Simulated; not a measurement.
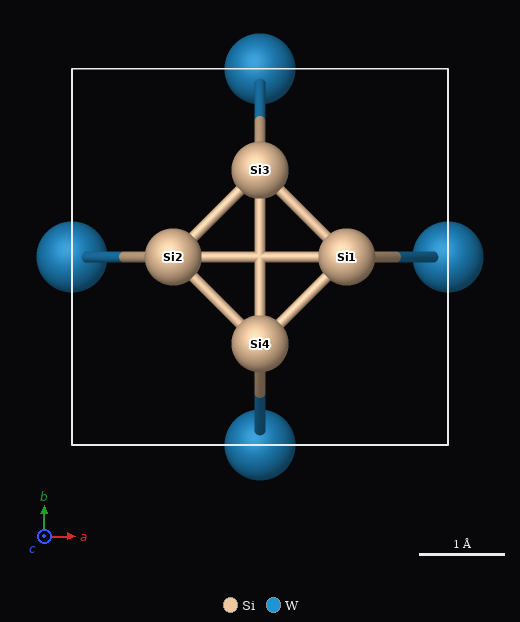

Fig. 1: The input geometry (ball-and-stick view of the cell of the calculation, along the c axis; atoms are numbered from 1 in the order of the input). Near neighbours in the crystal (not all of them lie inside the picture): Si has 4 Si at 1.45 to 2.39 Å and 2 W at 2.59 to 2.86 Å; W has 4 Si at 2.59 to 2.86 Å.

**Geometry relaxation, with input and output: WSi2 (part 1 of 2)**

WSi2 (6 atoms in the cell), computed with DFT PBE, scalar-relativistic, plane waves, PAW, no spin polarisation.

The structure was made by a generator, so it may or may not be a known phase. Figures and captions count atoms from 1; the log counts them from 0 in places.

The input
```yaml
crystal:
  lattice:
    - [4.43247265, 0.0, 0.0]
    - [0.0, 4.43247265, 0.0]
    - [0.0, 0.0, 4.89176988]
  atoms:
    - { symbol: Si, position: [0.73058023, 0.5, 0.81124649] }
    - { symbol: Si, position: [0.26941977, 0.5, 0.81124649] }
    - { symbol: Si, position: [0.5, 0.73058023, 0.81124649] }
    - { symbol: Si, position: [0.5, 0.26941977, 0.81124649] }
    - { symbol: W, position: [0.5, 0.0, 0.28047328] }
    - { symbol: W, position: [0.0, 0.5, 0.28047328] }
basis:
  ecutwfc: 420
kpoints:
  mp_grid: { grid: [4, 4, 4] }
hamiltonian:
  xc: pbe
scf:
  occupations: { method: gaussian, width: 0.1 }
  lower_state_search: "off"
output:
  forces: true
  stress: true
  eigenvalues: true
relax:
  adjacent_minimum: "off"
  f_tol: 0.04
  max_steps: 70
  cell: { stress_tol: 0.4 }
```

Machine: 1 thread of AMD EPYC (Zen 5), 192 GiB of memory available, shared host.

Run as:
```bash
dft run input.yaml --threads 1 --pin off --max-ram 2560MiB --backend cpu --events-out ev --progress --plain --runs-dir out
```

The program's output
```
Engine: dft, x86_64-unknown-linux-gnu
Pseudopotentials: kind: paw
Pseudopotential: Si, paw, valence charge 4, recommended cutoff 420 eV (normal), Si.paw
Pseudopotential: W, paw, valence charge 14, recommended cutoff 420 eV (normal), W.paw
Functional definition: PBE
  parameter kappa = 0.804
  parameter beta = 0.06672455060314922
  exchange = pbe_x(kappa = kappa, mu = beta*pi^2/3)
  correlation = pbe_c(beta = beta)
Crystal: 6 atoms, lattice volume = 96.108 Å³
Basis set: ecut = 420 eV, 1905 PW (Γ), exchange–correlation on 60×60×72 points (8 copies of the dense FFT grid, shifted against one another)
Bands: 28, of which v1, the nominal top of the filled ones, is band 22 counted from 1 (21 counted from 0)
Symmetry: 8 space group operations
Space group: P4mm (ITA 99), of the structure as read, at distance tolerance 4.6e-5 Å
k-points: 18 of 64 (time reversal used)
Non-local potential: Si, projectors of the file, l = 0: 2, l = 1: 2, l = 2: 2
Non-local potential: W, projectors of the file, l = 0: 3, l = 1: 2, l = 2: 2, l = 3: 1
PAW form: soft (Blöchl's): semilocal exchange-correlation on the pseudo side does not see the compensation charge
PAW one-centre angular grid: Si, 110 points (default); XC on 64 Gauss nodes
PAW one-centre angular grid: W, 590 points (default); XC on 64 Gauss nodes
Initial density: superposition of atomic densities (neutral atoms: chi_scale 0, normalization atom), corrected by the library's trained network
Initial wavefunctions: pseudopotential atomic-orbital guess
Functional: x = pbe(κ = 0.804, μ = 0.2195149727645171), c = pbe(β = 0.06672455060314922)
SCF iter   1: F=—  HF=-23252.541489 eV  |F-HF|=—  |Δ(HF+E_count)|=         —  Δρ=2.03e-2  dr2=2.68e-1  ethr=1.77e-3  ⟨swp⟩=7.1  Hψ=2831  notcnv=0
preconditioner: auto → LDOS  [metal: Δε(μ)=0.064 eV  Ē_g=6.143 eV  σ=0.100 eV  W_gap=0.32  n_scr=26 (ndim 8)  ℏωp=20.0 eV  f_vac=0.015  D(μ)=3.84/eV (n_scr^D=28)  β→1.0]
SCF iter   2: F=—  HF=-23252.483696 eV  |F-HF|=—  |Δ(HF+E_count)|=   5.78e-2  Δρ=7.44e-3  dr2=7.53e-2  ethr=6.09e-4  ⟨swp⟩=2.4  Hψ=1025  notcnv=0  defer=7
SCF iter   3: F=—  HF=-23252.474550 eV  |F-HF|=—  |Δ(HF+E_count)|=   9.15e-3  Δρ=1.65e-3  dr2=2.88e-3  ethr=1.71e-4  ⟨swp⟩=2.0  Hψ=749  notcnv=0  defer=7
SCF iter   4: F=—  HF=-23252.474315 eV  |F-HF|=—  |Δ(HF+E_count)|=   2.36e-4  Δρ=5.25e-4  dr2=5.95e-4  ethr=6.55e-6  ⟨swp⟩=2.1  Hψ=757  notcnv=0  defer=7
SCF iter   5: F=—  HF=-23252.474206 eV  |F-HF|=—  |Δ(HF+E_count)|=   1.09e-4  Δρ=1.55e-4  dr2=2.80e-5  ethr=1.35e-6  ⟨swp⟩=2.0  Hψ=766  notcnv=0  defer=7
SCF iter   6: F=—  HF=-23252.474184 eV  |F-HF|=—  |Δ(HF+E_count)|=   2.17e-5  Δρ=5.79e-5  dr2=4.14e-6  ethr=6.36e-8  ⟨swp⟩=2.1  Hψ=815  notcnv=0  defer=7
SCF iter   7: F=—  HF=-23252.474184 eV  |F-HF|=—  |Δ(HF+E_count)|=   1.51e-7  Δρ=1.48e-5  dr2=1.70e-7  ethr=9.41e-9  ⟨swp⟩=2.1  Hψ=651  notcnv=0  defer=7
SCF iter   8: F=-23252.474184 eV  HF=-23252.474184 eV  |F-HF|=6.62e-10  |Δ(HF+E_count)|=   6.27e-8  Δρ=3.44e-6  dr2=8.29e-9  ethr=2.27e-10  ⟨swp⟩=7.6  Hψ=2290  notcnv=0
SCF 1 converged in 8 iterations: F = -23252.474184 eV  dr2 = 8.29e-9
  greatest PAW one-centre occupation: 1.000 electrons in one spin orbital (limit 2), on the W atom at site 5 (counted from 0), in its partial waves of l = 0
relax step   1: F+E_penalty+E_count = -23252.47418407 eV  Δ(F+E_penalty+E_count) = +0.000e0 eV  max|allowed force component| = 7.241e1 eV/Å  Δτ_max = 0.0000 Å  P = +154.137 GPa  Ω = 96.108 Å³  (8 SCF iters, dr2 threshold 1.00e-7 eV, accepted)
Crystal: 6 atoms, lattice volume = 102.194 Å³
Basis set: ecut = 420 eV, 1983 PW (Γ), exchange–correlation on 60×60×72 points (8 copies of the dense FFT grid, shifted against one another)
Initial density: handed on by an earlier stage of this run
Initial wavefunctions: those handed on with the density
SCF iter   1: F=—  HF=-23295.450564 eV  |F-HF|=—  |Δ(HF+E_count)|=         —  Δρ=7.31e-2  dr2=1.29e1  ethr=3.10e-3  ⟨swp⟩=7.3  Hψ=2634  notcnv=0
preconditioner: auto → LDOS  [metal: Δε(μ)=0.034 eV  Ē_g=5.729 eV  σ=0.100 eV  W_gap=0.19  n_scr=26 (ndim 8)  ℏωp=19.4 eV  f_vac=0.012  D(μ)=6.12/eV (n_scr^D=64)  β→1.0]
SCF iter   2: F=—  HF=-23293.811250 eV  |F-HF|=—  |Δ(HF+E_count)|=    1.64e0  Δρ=5.13e-2  dr2=5.59e0  ethr=3.10e-3  ⟨swp⟩=4.7  Hψ=1635  notcnv=0  defer=13
preconditioner: auto → Kerker (q_TF=auto, 2.371 Å⁻¹)  [metal: Δε(μ)=0.075 eV  Ē_g=6.209 eV  σ=0.100 eV  W_gap=0.39  n_scr=26 (ndim 8)  ℏωp=19.4 eV  f_vac=0.009  D(μ)=6.70/eV (n_scr^D=80)  β→0.5]
SCF iter   3: F=—  HF=-23292.336458 eV  |F-HF|=—  |Δ(HF+E_count)|=    1.47e0  Δρ=1.17e-2  dr2=8.76e-2  ethr=3.10e-3  ⟨swp⟩=3.3  Hψ=1099  notcnv=0  defer=6
SCF iter   4: F=—  HF=-23292.337100 eV  |F-HF|=—  |Δ(HF+E_count)|=   6.41e-4  Δρ=2.99e-3  dr2=4.70e-3  ethr=1.99e-4  ⟨swp⟩=2.1  Hψ=835  notcnv=0  defer=6
SCF iter   5: F=—  HF=-23292.337405 eV  |F-HF|=—  |Δ(HF+E_count)|=   3.06e-4  Δρ=5.54e-4  dr2=2.80e-4  ethr=1.07e-5  ⟨swp⟩=2.2  Hψ=621  notcnv=0  defer=6
SCF iter   6: F=—  HF=-23292.337783 eV  |F-HF|=—  |Δ(HF+E_count)|=   3.78e-4  Δρ=1.42e-4  dr2=2.81e-5  ethr=6.36e-7  ⟨swp⟩=2.1  Hψ=656  notcnv=0  defer=6
SCF iter   7: F=—  HF=-23292.337794 eV  |F-HF|=—  |Δ(HF+E_count)|=   1.15e-5  Δρ=3.15e-5  dr2=1.40e-6  ethr=6.38e-8  ⟨swp⟩=2.0  Hψ=726  notcnv=0  defer=6
SCF iter   8: F=-23292.337795 eV  HF=-23292.337795 eV  |F-HF|=2.34e-8  |Δ(HF+E_count)|=   8.47e-7  Δρ=8.25e-6  dr2=1.15e-7  ethr=1.36e-9  ⟨swp⟩=8.5  Hψ=2406  notcnv=0
the search or the solves at the SCF's close seem to have found levels that the self-consistency loop had missed (the run counts 1). By its estimate they hold under 1e-12 electrons; where the run keeps them, the occupations were computed again with them
SCF 2 converged in 8 iterations: F = -23292.337795 eV  dr2 = 1.15e-7
relax step   2: F+E_penalty+E_count = -23292.33779536 eV  Δ(F+E_penalty+E_count) = -3.986e1 eV  max|allowed force component| = 2.049e1 eV/Å  Δτ_max = 0.1744 Å  P = +56.475 GPa  Ω = 102.194 Å³  energy of the carried Pulay correction = -1.858e-3 eV  (8 SCF iters, dr2 threshold 6.00e-7 eV, accepted)
Crystal: 6 atoms, lattice volume = 107.102 Å³
Basis set: ecut = 420 eV, 2075 PW (Γ), exchange–correlation on 60×60×72 points (8 copies of the dense FFT grid, shifted against one another)
SCF iter   1: F=—  HF=-23300.323353 eV  |F-HF|=—  |Δ(HF+E_count)|=         —  Δρ=3.58e-2  dr2=2.82e0  ethr=3.10e-3  ⟨swp⟩=6.6  Hψ=2479  notcnv=0
preconditioner: auto → LDOS  [metal: Δε(μ)=0.046 eV  Ē_g=5.803 eV  σ=0.100 eV  W_gap=0.25  n_scr=26 (ndim 8)  ℏωp=19.0 eV  f_vac=0.015  D(μ)=4.62/eV (n_scr^D=32)  β→1.0]
SCF iter   2: F=—  HF=-23299.822043 eV  |F-HF|=—  |Δ(HF+E_count)|=   5.01e-1  Δρ=2.33e-2  dr2=8.07e-1  ethr=3.10e-3  ⟨swp⟩=3.2  Hψ=1134  notcnv=0  defer=10
preconditioner: auto → Kerker (q_TF=auto, 2.352 Å⁻¹)  [metal: Δε(μ)=0.012 eV  Ē_g=5.860 eV  σ=0.100 eV  W_gap=0.07  n_scr=26 (ndim 8)  ℏωp=19.0 eV  f_vac=0.009  D(μ)=7.14/eV (n_scr^D=80)  β→0.5]
SCF iter   3: F=—  HF=-23299.638679 eV  |F-HF|=—  |Δ(HF+E_count)|=   1.83e-1  Δρ=5.16e-3  dr2=1.88e-2  ethr=1.83e-3  ⟨swp⟩=2.2  Hψ=863  notcnv=0  defer=10
SCF iter   4: F=—  HF=-23299.643521 eV  |F-HF|=—  |Δ(HF+E_count)|=   4.84e-3  Δρ=1.77e-3  dr2=2.23e-3  ethr=4.28e-5  ⟨swp⟩=2.1  Hψ=763  notcnv=0  defer=9
SCF iter   5: F=—  HF=-23299.644241 eV  |F-HF|=—  |Δ(HF+E_count)|=   7.20e-4  Δρ=2.71e-4  dr2=1.87e-4  ethr=5.06e-6  ⟨swp⟩=2.4  Hψ=747  notcnv=0  defer=9
SCF iter   6: F=—  HF=-23299.644863 eV  |F-HF|=—  |Δ(HF+E_count)|=   6.23e-4  Δρ=1.11e-4  dr2=3.27e-5  ethr=4.25e-7  ⟨swp⟩=2.0  Hψ=660  notcnv=0  defer=9
SCF iter   7: F=—  HF=-23299.644888 eV  |F-HF|=—  |Δ(HF+E_count)|=   2.40e-5  Δρ=3.68e-5  dr2=2.76e-6  ethr=7.42e-8  ⟨swp⟩=2.0  Hψ=712  notcnv=0  defer=9
SCF iter   8: F=-23299.644890 eV  HF=-23299.644890 eV  |F-HF|=1.10e-7  |Δ(HF+E_count)|=   2.52e-6  Δρ=9.68e-6  dr2=1.12e-7  ethr=1.36e-9  ⟨swp⟩=9.6  Hψ=2388  notcnv=0
SCF 3 converged in 8 iterations: F = -23299.644890 eV  dr2 = 1.12e-7
  greatest PAW one-centre occupation: 0.999 electrons in one spin orbital (limit 2), on the W atom at site 5 (counted from 0), in its partial waves of l = 0
relax step   3: F+E_penalty+E_count = -23299.64489013 eV  Δ(F+E_penalty+E_count) = -7.307e0 eV  max|allowed force component| = 8.510e0 eV/Å  Δτ_max = 0.0758 Å  P = +32.483 GPa  Ω = 107.102 Å³  energy of the carried Pulay correction = -3.276e-3 eV  (8 SCF iters, dr2 threshold 6.00e-7 eV, accepted)
Crystal: 6 atoms, lattice volume = 117.743 Å³
Basis set: ecut = 420 eV, 2327 PW (Γ), exchange–correlation on 60×60×72 points (8 copies of the dense FFT grid, shifted against one another)
SCF iter   1: F=—  HF=-23302.873919 eV  |F-HF|=—  |Δ(HF+E_count)|=         —  Δρ=2.04e-2  dr2=1.43e0  ethr=3.10e-3  ⟨swp⟩=7.1  Hψ=2247  notcnv=0
preconditioner: auto → LDOS  [metal: Δε(μ)=0.043 eV  Ē_g=5.377 eV  σ=0.100 eV  W_gap=0.24  n_scr=26 (ndim 8)  ℏωp=18.1 eV  f_vac=0.020  D(μ)=5.51/eV (n_scr^D=48)  β→1.0]
SCF iter   2: F=—  HF=-23302.623481 eV  |F-HF|=—  |Δ(HF+E_count)|=   2.50e-1  Δρ=1.07e-2  dr2=2.18e-1  ethr=3.10e-3  ⟨swp⟩=2.8  Hψ=994  notcnv=0  defer=9
SCF iter   3: F=—  HF=-23302.589698 eV  |F-HF|=—  |Δ(HF+E_count)|=   3.38e-2  Δρ=3.64e-3  dr2=2.82e-2  ethr=4.96e-4  ⟨swp⟩=2.4  Hψ=855  notcnv=0  defer=10
SCF iter   4: F=—  HF=-23302.583981 eV  |F-HF|=—  |Δ(HF+E_count)|=   5.72e-3  Δρ=9.66e-4  dr2=2.25e-3  ethr=6.41e-5  ⟨swp⟩=2.3  Hψ=816  notcnv=0  defer=10
SCF iter   5: F=—  HF=-23302.583685 eV  |F-HF|=—  |Δ(HF+E_count)|=   2.97e-4  Δρ=3.04e-4  dr2=1.70e-4  ethr=5.11e-6  ⟨swp⟩=2.2  Hψ=732  notcnv=0  defer=10
SCF iter   6: F=—  HF=-23302.583977 eV  |F-HF|=—  |Δ(HF+E_count)|=   2.92e-4  Δρ=1.02e-4  dr2=1.45e-5  ethr=3.87e-7  ⟨swp⟩=2.6  Hψ=774  notcnv=0  defer=10
SCF iter   7: F=—  HF=-23302.583978 eV  |F-HF|=—  |Δ(HF+E_count)|=   1.04e-6  Δρ=3.30e-5  dr2=7.33e-7  ethr=3.29e-8  ⟨swp⟩=2.1  Hψ=673  notcnv=0  defer=10
SCF iter   8: F=-23302.583978 eV  HF=-23302.583978 eV  |F-HF|=3.59e-9  |Δ(HF+E_count)|=   3.71e-7  Δρ=5.63e-6  dr2=3.66e-8  ethr=1.36e-9  ⟨swp⟩=8.1  Hψ=2111  notcnv=0
SCF 4 converged in 8 iterations: F = -23302.583978 eV  dr2 = 3.66e-8
relax step   4: F+E_penalty+E_count = -23302.58397814 eV  Δ(F+E_penalty+E_count) = -2.939e0 eV  max|allowed force component| = 2.806e0 eV/Å  Δτ_max = 0.0440 Å  P = +12.862 GPa  Ω = 117.743 Å³  energy of the carried Pulay correction = -6.129e-3 eV  (8 SCF iters, dr2 threshold 6.00e-7 eV, accepted)
Crystal: 6 atoms, lattice volume = 127.203 Å³
Basis set: ecut = 420 eV, 2511 PW (Γ), exchange–correlation on 60×60×72 points (8 copies of the dense FFT grid, shifted against one another)
iter 1 solved again at ethr=1.58e-3 eV; its pass at ethr=3.10e-3 eV (dr2=6.95e-1 eV) is discarded
SCF iter   1: F=—  HF=-23303.602906 eV  |F-HF|=—  |Δ(HF+E_count)|=         —  Δρ=1.39e-2  dr2=6.98e-1  ethr=1.58e-3  ⟨swp⟩=1.0  Hψ=2946  notcnv=0
preconditioner: auto → LDOS  [metal: Δε(μ)=0.030 eV  Ē_g=5.085 eV  σ=0.100 eV  W_gap=0.17  n_scr=26 (ndim 8)  ℏωp=17.4 eV  f_vac=0.026  D(μ)=6.00/eV (n_scr^D=48)  β→1.0]
SCF iter   2: F=—  HF=-23303.473251 eV  |F-HF|=—  |Δ(HF+E_count)|=   1.30e-1  Δρ=5.87e-3  dr2=3.50e-2  ethr=1.58e-3  ⟨swp⟩=2.2  Hψ=777  notcnv=0
SCF iter   3: F=—  HF=-23303.480419 eV  |F-HF|=—  |Δ(HF+E_count)|=   7.17e-3  Δρ=3.00e-3  dr2=1.08e-2  ethr=7.96e-5  ⟨swp⟩=2.8  Hψ=1040  notcnv=0  defer=1
SCF iter   4: F=—  HF=-23303.477649 eV  |F-HF|=—  |Δ(HF+E_count)|=   2.77e-3  Δρ=5.76e-4  dr2=5.09e-4  ethr=2.45e-5  ⟨swp⟩=2.5  Hψ=834  notcnv=0  defer=1
SCF iter   5: F=—  HF=-23303.476975 eV  |F-HF|=—  |Δ(HF+E_count)|=   6.74e-4  Δρ=1.60e-4  dr2=7.20e-5  ethr=1.16e-6  ⟨swp⟩=2.0  Hψ=741  notcnv=0  defer=1
SCF iter   6: F=—  HF=-23303.476959 eV  |F-HF|=—  |Δ(HF+E_count)|=   1.57e-5  Δρ=4.09e-5  dr2=2.72e-6  ethr=1.64e-7  ⟨swp⟩=2.3  Hψ=811  notcnv=0  defer=1
SCF iter   7: F=-23303.476960 eV  HF=-23303.476960 eV  |F-HF|=2.46e-8  |Δ(HF+E_count)|=   3.66e-7  Δρ=1.14e-5  dr2=1.32e-7  ethr=1.36e-9  ⟨swp⟩=8.4  Hψ=2280  notcnv=0
SCF 5 converged in 7 iterations: F = -23303.476960 eV  dr2 = 1.32e-7
relax step   5: F+E_penalty+E_count = -23303.47695970 eV  Δ(F+E_penalty+E_count) = -8.930e-1 eV  max|allowed force component| = 6.323e-1 eV/Å  Δτ_max = 0.0185 Å  P = +3.019 GPa  Ω = 127.203 Å³  energy of the carried Pulay correction = -8.440e-3 eV  (7 SCF iters, dr2 threshold 6.00e-7 eV, accepted)
Crystal: 6 atoms, lattice volume = 131.852 Å³
Basis set: ecut = 420 eV, 2603 PW (Γ), exchange–correlation on 60×60×72 points (8 copies of the dense FFT grid, shifted against one another)
iter 1 solved again at ethr=2.62e-4 eV; its pass at ethr=3.10e-3 eV (dr2=1.15e-1 eV) is discarded
SCF iter   1: F=—  HF=-23303.567817 eV  |F-HF|=—  |Δ(HF+E_count)|=         —  Δρ=5.48e-3  dr2=1.16e-1  ethr=2.62e-4  ⟨swp⟩=1.0  Hψ=2855  notcnv=0
preconditioner: auto → LDOS  [metal: Δε(μ)=0.081 eV  Ē_g=4.985 eV  σ=0.100 eV  W_gap=0.42  n_scr=26 (ndim 8)  ℏωp=17.1 eV  f_vac=0.024  D(μ)=5.11/eV (n_scr^D=38)  β→1.0]
SCF iter   2: F=—  HF=-23303.546534 eV  |F-HF|=—  |Δ(HF+E_count)|=   2.13e-2  Δρ=1.81e-3  dr2=4.70e-3  ethr=2.62e-4  ⟨swp⟩=2.0  Hψ=693  notcnv=0
SCF iter   3: F=—  HF=-23303.546988 eV  |F-HF|=—  |Δ(HF+E_count)|=   4.54e-4  Δρ=5.46e-4  dr2=5.75e-4  ethr=1.07e-5  ⟨swp⟩=2.0  Hψ=742  notcnv=0
SCF iter   4: F=—  HF=-23303.545593 eV  |F-HF|=—  |Δ(HF+E_count)|=   1.39e-3  Δρ=1.57e-4  dr2=6.45e-5  ethr=1.31e-6  ⟨swp⟩=2.2  Hψ=778  notcnv=0
SCF iter   5: F=—  HF=-23303.545584 eV  |F-HF|=—  |Δ(HF+E_count)|=   9.65e-6  Δρ=5.19e-5  dr2=5.25e-6  ethr=1.47e-7  ⟨swp⟩=2.1  Hψ=795  notcnv=0
SCF iter   6: F=-23303.545583 eV  HF=-23303.545583 eV  |F-HF|=5.43e-8  |Δ(HF+E_count)|=   8.24e-7  Δρ=1.32e-5  dr2=2.45e-7  ethr=1.36e-9  ⟨swp⟩=7.2  Hψ=2423  notcnv=0
SCF 6 converged in 6 iterations: F = -23303.545583 eV  dr2 = 2.45e-7
relax step   6: F+E_penalty+E_count = -23303.54558298 eV  Δ(F+E_penalty+E_count) = -6.862e-2 eV  max|allowed force component| = 6.717e-2 eV/Å  Δτ_max = 0.0093 Å  P = -0.398 GPa  Ω = 131.852 Å³  energy of the carried Pulay correction = -9.506e-3 eV  (6 SCF iters, dr2 threshold 6.00e-7 eV, accepted)
Crystal: 6 atoms, lattice volume = 131.255 Å³
Basis set: ecut = 420 eV, 2587 PW (Γ), exchange–correlation on 60×60×72 points (8 copies of the dense FFT grid, shifted against one another)
iter 1 solved again at ethr=2.48e-6 eV; its pass at ethr=3.10e-3 eV (dr2=1.09e-3 eV) is discarded
SCF iter   1: F=—  HF=-23303.548124 eV  |F-HF|=—  |Δ(HF+E_count)|=         —  Δρ=5.33e-4  dr2=1.14e-3  ethr=2.48e-6  ⟨swp⟩=2.9  Hψ=2439  notcnv=0
preconditioner: auto → LDOS  [metal: Δε(μ)=0.003 eV  Ē_g=5.050 eV  σ=0.100 eV  W_gap=0.02  n_scr=26 (ndim 8)  ℏωp=17.2 eV  f_vac=0.020  D(μ)=4.65/eV (n_scr^D=30)  β→1.0]
SCF iter   2: F=—  HF=-23303.547936 eV  |F-HF|=—  |Δ(HF+E_count)|=   1.89e-4  Δρ=2.53e-4  dr2=2.42e-4  ethr=2.48e-6  ⟨swp⟩=2.0  Hψ=735  notcnv=0
SCF iter   3: F=—  HF=-23303.546673 eV  |F-HF|=—  |Δ(HF+E_count)|=   1.26e-3  Δρ=4.40e-5  dr2=4.97e-6  ethr=5.49e-7  ⟨swp⟩=2.0  Hψ=719  notcnv=0
SCF iter   4: F=-23303.546672 eV  HF=-23303.546672 eV  |F-HF|=1.22e-7  |Δ(HF+E_count)|=   6.49e-7  Δρ=1.32e-5  dr2=2.70e-7  ethr=1.28e-9  ⟨swp⟩=6.5  Hψ=2257  notcnv=0
SCF 7 converged in 4 iterations: F = -23303.546672 eV  dr2 = 2.70e-7
relax step   7: F+E_penalty+E_count = -23303.54667183 eV  Δ(F+E_penalty+E_count) = -1.089e-3 eV  max|allowed force component| = 3.657e-3 eV/Å  Δτ_max = 0.0012 Å  P = +0.038 GPa  Ω = 131.255 Å³  energy of the carried Pulay correction = -9.372e-3 eV  (4 SCF iters, dr2 threshold 5.63e-7 eV, accepted)
Basis set: ecut = 420 eV, 2587 PW (Γ), exchange–correlation on 80×80×64 points (8 copies of the dense FFT grid, shifted against one another)
Initial wavefunctions: pseudopotential atomic-orbital guess (no wavefunctions were taken with the density)
iter 1 solved again at ethr=2.29e-6 eV; its pass at ethr=3.10e-3 eV (dr2=1.01e-3 eV) is discarded
SCF iter   1: F=—  HF=-23303.648322 eV  |F-HF|=—  |Δ(HF+E_count)|=         —  Δρ=1.35e-3  dr2=5.44e-4  ethr=2.29e-6  ⟨swp⟩=2.9  Hψ=3575  notcnv=0
preconditioner: auto → LDOS  [metal: Δε(μ)=0.049 eV  Ē_g=5.041 eV  σ=0.100 eV  W_gap=0.26  n_scr=26 (ndim 8)  ℏωp=17.2 eV  f_vac=0.021  D(μ)=4.74/eV (n_scr^D=30)  β→1.0]
SCF iter   2: F=—  HF=-23303.649963 eV  |F-HF|=—  |Δ(HF+E_count)|=   1.64e-3  Δρ=3.24e-4  dr2=1.12e-4  ethr=1.24e-6  ⟨swp⟩=2.0  Hψ=900  notcnv=0
SCF iter   3: F=—  HF=-23303.649927 eV  |F-HF|=—  |Δ(HF+E_count)|=   3.55e-5  Δρ=7.71e-5  dr2=1.00e-5  ethr=2.54e-7  ⟨swp⟩=2.0  Hψ=899  notcnv=0
SCF iter   4: F=—  HF=-23303.649940 eV  |F-HF|=—  |Δ(HF+E_count)|=   1.23e-5  Δρ=1.44e-5  dr2=3.17e-7  ethr=2.28e-8  ⟨swp⟩=2.4  Hψ=725  notcnv=0
SCF iter   5: F=—  HF=-23303.649944 eV  |F-HF|=—  |Δ(HF+E_count)|=   4.28e-6  Δρ=4.81e-6  dr2=5.41e-8  ethr=7.22e-10  ⟨swp⟩=2.4  Hψ=846  notcnv=0
SCF iter   6: F=—  HF=-23303.649944 eV  |F-HF|=—  |Δ(HF+E_count)|=   1.42e-9  Δρ=1.62e-6  dr2=6.41e-9  ethr=1.23e-10  ⟨swp⟩=2.0  Hψ=714  notcnv=0
SCF iter   7: F=-23303.649944 eV  HF=-23303.649944 eV  |F-HF|=1.38e-10  |Δ(HF+E_count)|=   1.10e-9  Δρ=4.16e-7  dr2=2.16e-10  ethr=8.73e-12  ⟨swp⟩=5.0  Hψ=1771  notcnv=0
SCF 8 converged in 7 iterations: F = -23303.649944 eV  dr2 = 2.16e-10
```

The PBE cell relaxation behind this (6 atoms in its input) took 24 s of wall time on one thread of AMD EPYC 9R45 (Zen 5). The machine was shared with other jobs. The program was a development build.
